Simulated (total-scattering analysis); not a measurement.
# Which pairs make the peaks of G(r)? The case of liquid TiO₂

The sample is liquid TiO₂ at 2300 K, 123 atoms in a periodic box. The method: ab initio molecular dynamics, DFT, PBE, plane waves, PAW, Langevin thermostat, no spin, fixed volume, run in the unnamed code. The density is 3.20 g/cm³, the mean pressure 2.6 GPa. All curves are averages over 2.9 ps. That is long enough for bond lengths and angles, too short for slow changes of the network. It starts from the last frame of a classical run.

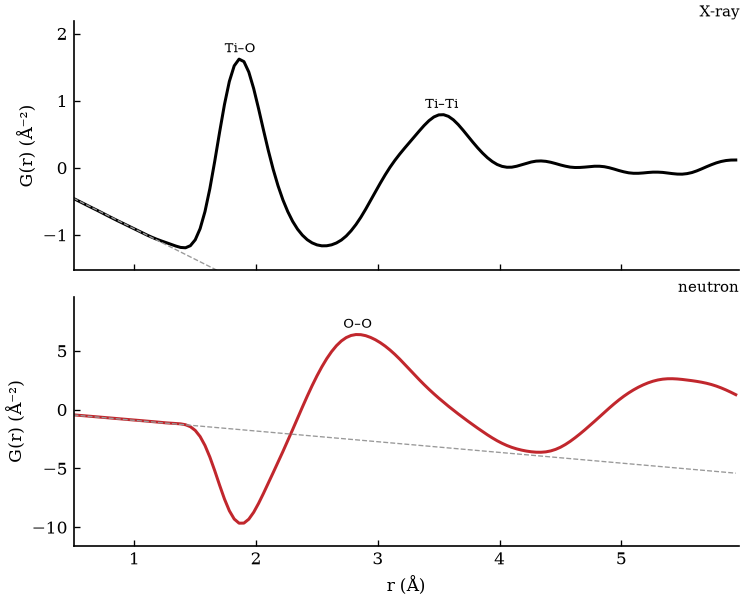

In the X-ray curve the peak at 1.87 Å comes mainly from Ti–O pairs and that at 3.52 Å from Ti–Ti pairs. In the neutron curve the peak at 2.84 Å comes mainly from O–O pairs. Ti–O has 49 % of the weight for X-rays at Q = 0 and −115 % for neutrons. The Ti–O bonds show as a dip at 1.88 Å in the neutron curve, because Ti scatters neutrons with a negative length. At small r no two atoms meet, and G(r) follows −4πρ₀r (dashed) with ρ₀ = 0.0724 atoms per Å³. Measured curves are checked by that slope. The curves include the broadening of a measurement up to Q = 20 Å⁻¹ with a Lorch window.

Values given without a source come from calculations.

The run (unnamed code, dynamics of 2554 steps, PBE, TiO2, 123 atoms, k-mesh 1×1×1, cutoff 420 eV) took 34 min on 1 × NVIDIA GB200 (shared by up to 3 runs) with 16 threads of Arm Neoverse V2, shared host.
